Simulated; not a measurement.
# Ionisation potential and electron affinity of ZrSeS (1T monolayer (Janus)), part 2 of 2

How far do hybrids and GW move each band edge of ZrSeS (1T monolayer (Janus)) on an absolute scale?

Density functionals and G0W0, plane waves, PAW, Coulomb interaction cut off across the vacuum. Known limits of the many-body steps: not at the basis limit; coarse mesh for a sheet; no spin-orbit coupling.

So far. Step 4 (HSE06, 6×6×1 mesh): The gap stands +0.72 eV against PBE. Step 5 (PBE0, 6×6×1 mesh): The gap stands +1.38 eV against PBE.

**6. G0W0@PBE, 130 bands, 6×6×1 mesh**

Now the one-shot GW correction: screening in the RPA, then the self-energy of the levels asked for. This step takes PAW set soft_1 files.

This step: G0W0 on PBE, plane waves, PAW; PAW set soft_1.

File input.yaml:

```yaml
crystal:
  lattice:
    - [3.7477856942, 0.0, 0.0]
    - [-1.8738928471, 3.2456776191, 0.0]
    - [0.0, 0.0, 29.2]
  atoms:
    - { symbol: Zr, position: [0.0, 0.0, 0.504270718] }
    - { symbol: S, position: [0.3333333333, 0.6666666667, 0.551681759] }
    - { symbol: Se, position: [0.6666666667, 0.3333333333, 0.448318241] }
  periodic: [true, true, false]
kpoints:
  mp_grid: { grid: [6, 6, 1] }
hamiltonian:
  xc: pbe
  pseudopotentials: { kind: paw, paw: { folder: soft_1 } }
scf:
  occupations: { method: fixed }
gw:
  n_empty_bands: 113
  ecut_chi: 27.0
  qp_bands: [v2, c2]
  qp_kpoints: band_edges
  screening: { model: contour_deformation }
```

Command:

```bash
dft run input.yaml --threads 4 --pin off --max-ram 17510MiB --backend cpu --events-out ev --progress --plain --runs-dir out
```

Numbers of over 12 decimals in the logs are rounded to 6 here.

The log of the run:

```text
[...]
Crystal: 3 atoms, lattice volume = 355.192 Å³
Basis set: ecut = 420 eV, 6973 PW (Γ)
Bands: 21, of which v1, the nominal top of the filled ones, is band 17 counted from 1 (16 counted from 0)
Symmetry: 6 space group operations
[...]
k-points: 7 of 36 (time reversal used)
[...]
3    19     -3.0738   -10.9967    -5.5614   -17.7312  0.6661    -1.7125    -1.9007  root ?
     6    16     -7.8174   -17.4679     2.6988   -14.7131  0.6593    -7.8738    -7.8735  root
     6    17     -7.7503   -17.3695     2.9601   -14.2248  0.6701    -7.9369    -7.9349  root
     6    18     -3.9254    -9.9378    -4.9376   -15.9409  0.6853    -2.7316    -2.8599  root ?
     6    19     -3.3940   -10.7285    -4.7857   -16.5864  0.6715    -2.1936    -2.3218  root ?
[key lines of the parts left out:]
SCF converged after 11 iterations
Free energy (F): -10559.380080 eV
Fermi energy:    -5.878412 eV
```

Run time: 30 s. Hardware: 4 threads of Arm Neoverse V1, shared host; peak memory 1.2 GiB.

Numbers from this step:

```yaml
bands_summed: 130
plane_waves_in_the_screening_matrix: 127
g0w0_gap_on_the_mesh: 1.614 eV
k_of_the_valence_top: 0, 0, 0
k_of_the_conduction_bottom: 0, -0.5, 0
starting_gap_on_the_mesh: 0.7507 eV
least_direct_g0w0_gap_on_the_computed_points: 2.260 eV
```

The gap on the mesh goes from 0.75 eV to 1.61 eV, a correction of +0.86 eV. Between the two edge states, bare exchange in place of the xc potential would open the gap by 6.51 eV, and correlation takes back 5.65 eV.

**7. G0W0@PBE, 337 bands, 6×6×1 mesh**

Bands and screening cutoff are moved together, since each hides the error of the other.

Edit input.yaml of step 6 so:

```diff
@@ -18,4 +18,4 @@
 gw:
-  n_empty_bands: 113
-  ecut_chi: 27.0
+  n_empty_bands: 320
+  ecut_chi: 54.0
   qp_bands: [v2, c2]
```

The log of the run:

```text
[...]
Crystal: 3 atoms, lattice volume = 355.192 Å³
Basis set: ecut = 420 eV, 6973 PW (Γ)
Bands: 21, of which v1, the nominal top of the filled ones, is band 17 counted from 1 (16 counted from 0)
Symmetry: 6 space group operations
[...]
k-points: 7 of 36 (time reversal used)
[...]
1    19     -3.8892   -10.9638    -4.7218   -16.4309  0.6726    -3.0977    -3.1439  root
[...]
6    16     -7.8174   -17.4679     2.4604   -14.7131  0.6499    -8.1203    -8.1119  root
     6    17     -7.7503   -17.3695     2.7427   -14.2248  0.6616    -8.1642    -8.1523  root
     6    18     -3.9254    -9.9378    -5.2426   -15.9409  0.6775    -3.1147    -3.1648  root
     6    19     -3.3940   -10.7285    -5.0919   -16.5864  0.6630    -2.5781    -2.6279  root
[key lines of the parts left out:]
SCF converged after 11 iterations
Free energy (F): -10559.380080 eV
Fermi energy:    -5.878412 eV
```

It took 2.3 min on 4 threads; peak memory 3.1 GiB.

Numbers from this step:

```yaml
bands_summed: 337
plane_waves_in_the_screening_matrix: 311
g0w0_gap_on_the_mesh: 1.630 eV
k_of_the_valence_top: 0, 0, 0
k_of_the_conduction_bottom: 0, -0.5, 0
starting_gap_on_the_mesh: 0.7507 eV
least_direct_g0w0_gap_on_the_computed_points: 2.255 eV
```

Against the run with 6×6×1 mesh, 113 empty bands, screening to 27 eV, PAW set soft_1 files, the gap moves by +0.016 eV.

**8. G0W0@PBE, 705 bands, 6×6×1 mesh**

Edit input.yaml of step 7 so:

```diff
@@ -17,5 +17,6 @@
   occupations: { method: fixed }
+  convergence: { dr2_threshold: 1.0e-10 }
 gw:
-  n_empty_bands: 320
-  ecut_chi: 54.0
+  n_empty_bands: 688
+  ecut_chi: 90.0
   qp_bands: [v2, c2]
```

The log of the run:

```text
[...]
Crystal: 3 atoms, lattice volume = 355.192 Å³
Basis set: ecut = 420 eV, 6973 PW (Γ)
Bands: 21, of which v1, the nominal top of the filled ones, is band 17 counted from 1 (16 counted from 0)
Symmetry: 6 space group operations
[...]
k-points: 7 of 36 (time reversal used)
[...]
1    19     -3.8893   -10.9638    -4.8999   -16.4309  0.6683    -3.2986    -3.3220  root
[...]
6    16     -7.8175   -17.4679     2.2778   -14.7131  0.6451    -8.3160    -8.2946  root
     6    17     -7.7504   -17.3695     2.5709   -14.2248  0.6576    -8.3509    -8.3242  root
     6    18     -3.9255    -9.9378    -5.3979   -15.9409  0.6745    -3.2908    -3.3202  root
     6    19     -3.3941   -10.7285    -5.2705   -16.5864  0.6576    -2.7805    -2.8066  root
[key lines of the parts left out:]
SCF converged after 13 iterations
Free energy (F): -10559.380080 eV
Fermi energy:    -5.878483 eV
```

Elapsed: 11 min, on 4 threads; peak memory 8.4 GiB.

Numbers from this step:

```yaml
bands_summed: 705
plane_waves_in_the_screening_matrix: 651
g0w0_gap_on_the_mesh: 1.723 eV
k_of_the_valence_top: 0, 0, 0
k_of_the_conduction_bottom: 0, -0.5, 0
starting_gap_on_the_mesh: 0.7507 eV
least_direct_g0w0_gap_on_the_computed_points: 2.337 eV
```

Against the run with 6×6×1 mesh, 320 empty bands, screening to 54 eV, PAW set soft_1 files, the gap moves by +0.09 eV.

**9. Edges on one scale**

Energies in eV below the vacuum level of the top face. Times are wall times on 4 threads of Arm Neoverse V1, shared host, good to a factor of about two.

```
              level   mesh  ionisation potential  electron affinity  difference     time
                PBE  6×6×1                  5.85               5.10        0.75    5.2 s
             r2SCAN  9×9×1                  6.15               5.08        1.07     11 s
              HSE06  6×6×1                  6.39               4.92        1.47     87 s
               PBE0  6×6×1                  6.72               4.59        2.13     87 s
G0W0@PBE, 130 bands  6×6×1                  5.77               4.16        1.61     30 s
G0W0@PBE, 337 bands  6×6×1                  6.08               4.45        1.63  2.3 min
G0W0@PBE, 705 bands  6×6×1                  6.32               4.60        1.72   11 min
```

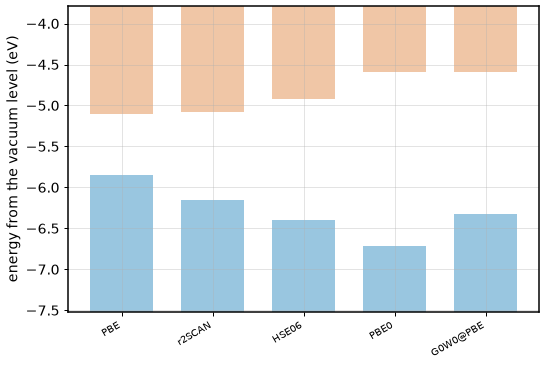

Valence (lower) and conduction (upper) bands against the vacuum level.

**10. Results**

| Item | Value |
| --- | --- |
| PBE | IP 5.85 eV, EA 5.10 eV |
| r2SCAN | IP 6.15 eV, EA 5.08 eV |
| HSE06 | IP 6.39 eV, EA 4.92 eV |
| PBE0 | IP 6.72 eV, EA 4.59 eV |
| G0W0@PBE, 705 bands (short of the band limit) | IP 6.32 eV, EA 4.60 eV |
| estimated G0W0 limit | IP 6.54 eV, EA 4.73 eV |
| known limits | not at the basis limit; coarse mesh for a sheet; no spin-orbit coupling |

In words: From 130 to 705 bands the ionisation potential grows by +0.54 eV while the gap changes by +0.11 eV. A line in one over the bands estimates limits of 6.54 eV and 4.73 eV; the pair below gives 6.27 eV for the first, so the estimate is still climbing and is likely low. Against PBE, G0W0 at that limit moves the valence edge by −0.69 eV and the conduction edge by +0.37 eV. The sheet has a dipole: the vacuum levels of its two faces differ (by 0.05 eV in one of the runs), so the bottom face's values shift. Absolute G0W0 levels, the valence edge above all, usually converge more slowly with bands than the gap, and all values hold for this one mesh. The mesh in the plane is coarse for a sheet; gap and any exciton binding can still move on denser ones. The many-body steps are scalar-relativistic: spin-orbit coupling is not in them.

[Paths, hosts, dates, memory and timing lines, banners, echoed tables and standing remarks are left out of the program output.]

[Logs are printed without paths, hosts, clocks, repeated set-up lines and the standing remarks that a program may print on its own settings, such as how far it seeks lower states.]

[Runs of the session that timed out or met a known fault of the program may be left out.]

[Cells called generated may have been cut or substituted from an entry of the Crystallography Open Database or the Materials Project.]

[Hosts, paths, dates, database ids (printed as entryN), source tags and the programs' standing remarks are cut or masked in the printed files.]
